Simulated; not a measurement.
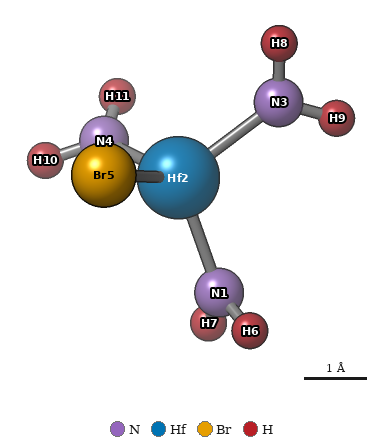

The structure (ball-and-stick view, seen at a tilt; atoms are numbered from 1 in the order of the input). Sticks mark near contacts. Bond lengths as drawn: Br–Hf 2.55 Å, Hf–N 2.02 Å and H–N 1.01 Å.

## What a change does: single-point calculation on HfN₃H₆Br

System: HfN₃H₆Br.
Method of the first run: RKS r2SCAN-D4/def2-TZVPP.

The geometry comes from this level: PBE0-D4/def2-TZVP. Text and figures count atoms from 1; the logs count them from 0 in places.

Input, the first run:
```yaml
crystal:
  periodic: [false, false, false]
  atoms:
    - {symbol: N, position_ang: [-1.512686, 1.085147, 0.357104]}
    - {symbol: Hf, position_ang: [-0.036704, -0.010757, -0.491000]}
    - {symbol: N, position_ang: [1.716264, 0.795159, 0.122443]}
    - {symbol: N, position_ang: [-0.144273, -1.863022, 0.319092]}
    - {symbol: Br, position_ang: [-0.225309, -0.066137, -3.032824]}
    - {symbol: H, position_ang: [-1.801221, 2.002861, 0.044812]}
    - {symbol: H, position_ang: [-2.125087, 0.785279, 1.101646]}
    - {symbol: H, position_ang: [2.623721, 0.556478, -0.255084]}
    - {symbol: H, position_ang: [1.826508, 1.543553, 0.791051]}
    - {symbol: H, position_ang: [-0.832475, -2.561391, 0.070807]}
    - {symbol: H, position_ang: [0.511261, -2.267181, 0.971952]}
basis:
  gaussian: {orbitals: def2-TZVPP}
hamiltonian: {xc: r2scan, dispersion: d4}
output: {forces: true, orbitals: {seedname: orbitals}}
```

Launched with:
```bash
dft run in.yaml --threads 4 --pin off --events-out ev --progress --plain --max-ram 11315MiB
```

Hardware: 4 threads of Intel Xeon @ 2.90GHz, 31 GiB of memory available, shared host.

Output (the first run):
```
Functional definition: r2SCAN
  parameter k0 = 0.174
  parameter k1 = 0.065
  parameter a1 = 4.9479
  exchange = r2scan_x(k0 = k0, k1 = k1, a1 = a1)
  correlation = r2scan_c
1553 factors; their error is unknown
mean field evaluation 1: about -75900.5648 eV, gradient 1.2e2 eV
mean field evaluation 2: about -75765.0803 eV, gradient 2.5e2 eV
mean field evaluation 4: about -75925.1001 eV, gradient 2.4e1 eV
mean field evaluation 8: about -75926.7316 eV, gradient 5.3e-2 eV
mean field evaluation 16: about -75926.7012 eV, gradient 1.8e-4 eV
mean field -75926.70115271 eV, -2790.2548023954 hartree, gradient 4.8e-5 eV, S^2 0.000000; 0 other end points of the search recorded, 0 dependent functions left out
the calculation of the forces begins
reference -75926.70116548 eV, -2790.2548028648 hartree; 37, 37 occupied and 244, 244 virtual orbitals, 1553 factors
Total energy: -75926.76355207 eV, -2790.2570955299 hartree
Atom 0 at    -1.512686     1.085147     0.357104 Å, force     0.003089    -0.003997     0.023181 eV/Å
Atom 1 at    -0.036704    -0.010757    -0.491000 Å, force    -0.005960    -0.001498    -0.091230 eV/Å
Atom 2 at     1.716264     0.795159     0.122443 Å, force    -0.002808     0.001543     0.023678 eV/Å
Atom 3 at    -0.144273    -1.863022     0.319092 Å, force     0.004480     0.003381     0.022913 eV/Å
Atom 4 at    -0.225309    -0.066137    -3.032824 Å, force    -0.005191    -0.001530    -0.064742 eV/Å
Atom 5 at    -1.801221     2.002861     0.044812 Å, force    -0.038172     0.032930     0.011954 eV/Å
Atom 6 at    -2.125087     0.785279     1.101646 Å, force    -0.046259     0.028053     0.021808 eV/Å
Atom 7 at     2.623721     0.556478    -0.255084 Å, force     0.048333     0.017217     0.005905 eV/Å
Atom 8 at     1.826508     1.543553     0.791051 Å, force     0.048988     0.028273     0.014961 eV/Å
Atom 9 at    -0.832475    -2.561391     0.070807 Å, force    -0.008133    -0.049798     0.011657 eV/Å
Atom 10 at     0.511261    -2.267181     0.971952 Å, force     0.001633    -0.054573     0.019914 eV/Å
Dipole moment:     0.048113     0.014248     0.648768 e Å
```

The input of the second run differs as follows (lines with − go, lines with + come):
```diff
-hamiltonian: {xc: r2scan, dispersion: d4}
+hamiltonian: {xc: pbe, dispersion: d4}
```

Predict how the results change.

The total energies belong to different models, so their difference says nothing on which is more stable or more accurate. The largest force goes from 0.091 to 0.352 eV/Å. The HOMO goes from −6.32 to −6.02 eV. The LUMO goes from −0.73 to −0.98 eV. The dipole moment goes from 3.13 to 3.08 D. On the same kind of shared host the second run took about 0.59 times as long.

Output (the second run):
```
Functional definition: PBE
  parameter kappa = 0.804
  parameter beta = 0.06672455060314922
  exchange = pbe_x(kappa = kappa, mu = beta*pi^2/3)
  correlation = pbe_c(beta = beta)
1553 factors; their error is unknown
mean field evaluation 1: about -75882.3340 eV, gradient 1.3e2 eV
mean field evaluation 2: about -75697.1922 eV, gradient 2.8e2 eV
mean field evaluation 4: about -75910.0428 eV, gradient 3.5e1 eV
mean field evaluation 8: about -75913.4208 eV, gradient 1.3e-1 eV
mean field evaluation 16: about -75913.3903 eV, gradient 4.7e-3 eV
mean field -75913.39025857 eV, -2789.7656360585 hartree, gradient 1.5e-5 eV, S^2 0.000000; 0 other end points of the search recorded, 0 dependent functions left out
the calculation of the forces begins
reference -75913.39030189 eV, -2789.7656376502 hartree; 37, 37 occupied and 244, 244 virtual orbitals, 1553 factors
Total energy: -75913.62437465 eV, -2789.7742396658 hartree
Atom 0 at    -1.512686     1.085147     0.357104 Å, force     0.182958    -0.121990    -0.046336 eV/Å
Atom 1 at    -0.036704    -0.010757    -0.491000 Å, force    -0.013081    -0.003750    -0.188349 eV/Å
Atom 2 at     1.716264     0.795159     0.122443 Å, force    -0.199831    -0.101409    -0.018007 eV/Å
Atom 3 at    -0.144273    -1.863022     0.319092 Å, force     0.008502     0.220447    -0.040627 eV/Å
Atom 4 at    -0.225309    -0.066137    -3.032824 Å, force    -0.008470    -0.002381    -0.108725 eV/Å
Atom 5 at    -1.801221     2.002861     0.044812 Å, force    -0.111346     0.315126    -0.099505 eV/Å
Atom 6 at    -2.125087     0.785279     1.101646 Å, force    -0.228950    -0.080879     0.254554 eV/Å
Atom 7 at     2.623721     0.556478    -0.255084 Å, force     0.318288    -0.071085    -0.123398 eV/Å
Atom 8 at     1.826508     1.543553     0.791051 Å, force     0.065981     0.262288     0.225567 eV/Å
Atom 9 at    -0.832475    -2.561391     0.070807 Å, force    -0.229404    -0.250572    -0.078537 eV/Å
Atom 10 at     0.511261    -2.267181     0.971952 Å, force     0.215353    -0.165795     0.223363 eV/Å
Dipole moment:     0.047393     0.014026     0.638821 e Å
```

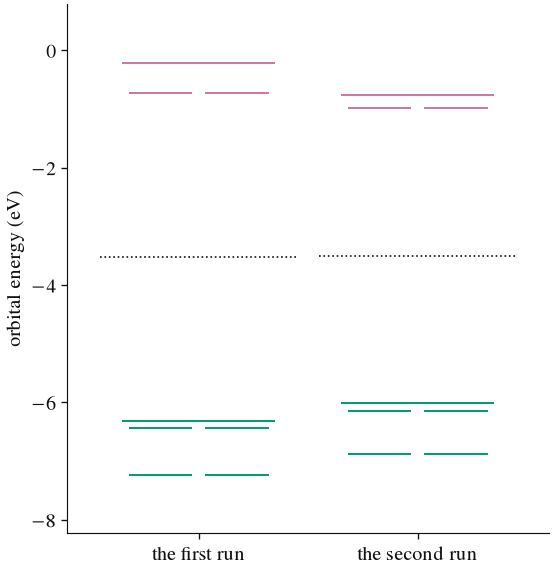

The five highest filled and three lowest empty orbital energies of the two runs; the dotted lines part filled from empty levels. The HOMO–LUMO gap is 5.58 eV in the first run and 5.04 eV in the second run.

The two runs side by side:

| quantity | the first run | the second run |
| --- | --- | --- |
| outcome | converged | converged |
| total energy (hartree) | −2790.257096 | −2789.774240 |
| HOMO (eV) | −6.32 | −6.02 |
| LUMO (eV) | −0.73 | −0.98 |
| dipole moment (D) | 3.13 | 3.08 |
| largest force (eV/Å) | 0.091 | 0.352 |
| basis functions | 281 | 281 |
| wall time (shared host) | 5 s | 2.9 s |
